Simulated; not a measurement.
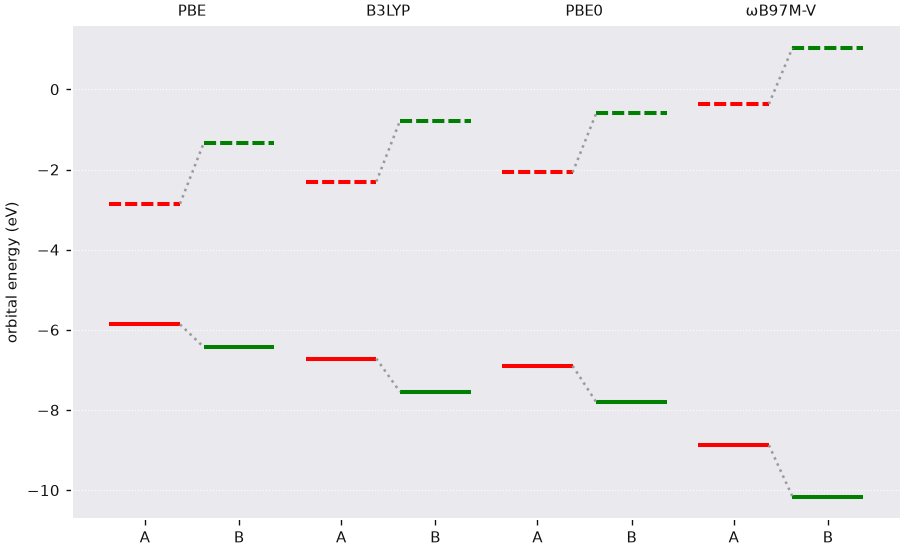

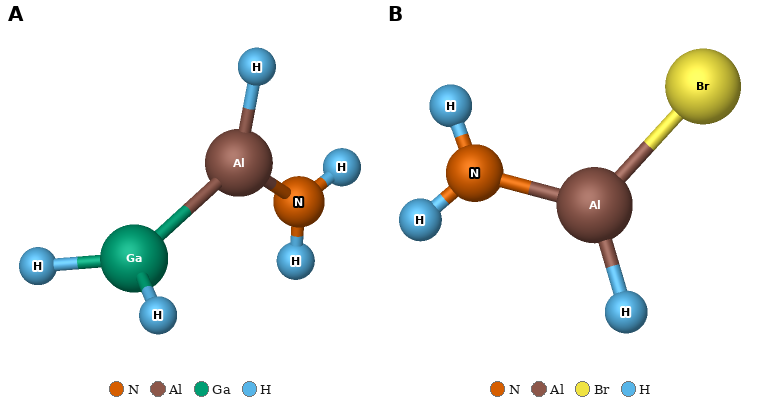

One change: A, GaAlNH₅ (SMILES [NH2][AlH][GaH2]), becomes B, AlNH₃Br (SMILES [NH2][AlH][Br]). GaH₂ on Al is replaced by Br. HOMO (solid) and LUMO (dashed) computed in def2-TZVPP at PBE0-D4/def2-TZVP geometries, both minima by their frequencies, gas phase. Empty levels above zero depend strongly on the basis.

### What does the change do to HOMO and LUMO?

PBE: the HOMO falls by 0.56 eV, the LUMO rises by 1.50 eV, and the separation goes from 3.01 to 5.08 eV. B3LYP: the HOMO falls by 0.83 eV, the LUMO rises by 1.51 eV, and the separation goes from 4.41 to 6.75 eV. PBE0: the HOMO falls by 0.90 eV, the LUMO rises by 1.47 eV, and the separation goes from 4.82 to 7.20 eV. ωB97M-V: the HOMO falls by 1.28 eV, the LUMO rises by 1.40 eV, and the separation goes from 8.51 to 11.19 eV.

### Do the functionals agree on the effect?

They agree on the direction for both levels; the HOMO shift lies between −1.28 and −0.56 eV and the LUMO shift between 1.40 and 1.51 eV, while the separations themselves differ by up to 6.1 eV between functionals.
